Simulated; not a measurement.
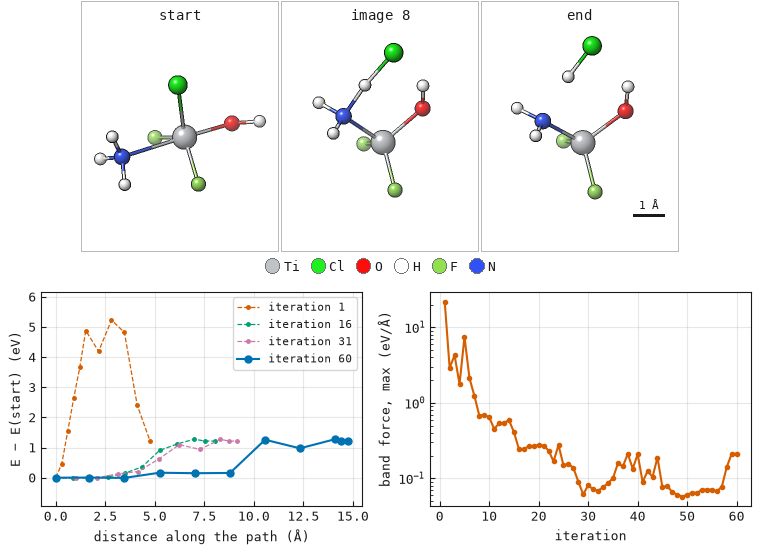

NEB run on TiNH4OClF2. Images are numbered from 0 (start) to 10 (end). The plot follows the band through its iterations. The picture is a ball-and-stick view, seen from a free direction.

These are results of RKS B3LYP/def2-SVP, not measurements. Run with 9 movable images; climbing image; force threshold 0.05 eV/Å; iteration limit 60; starting path through a guess of the saddle point.

Did the band converge, and can the barrier be trusted?

Answer. The result isn't final. The band hadn't converged when the run stopped after 60 iterations. The largest component of the band force went from 22 to 0.21 eV/Å. The barrier read from it is provisional, though the highest image hardly moved in the last two iterations. The first iteration put the highest image at 5.23 eV. The energy climbs by 1.27 eV to image 8 and then falls by 0.06 eV, so the end point sits at +1.21 eV. Image 2 lies below both ends, at −0.01 eV, which may mean an intermediate minimum or an end that is no minimum. The profile has 3 maxima (images 3, 6, 8) with a dip at image 7 (+0.97 eV), which on an unconverged band is provisional.

Cost: 22 min on 4 threads of Arm Neoverse V2, on a shared host, peak memory 0.3 GiB.
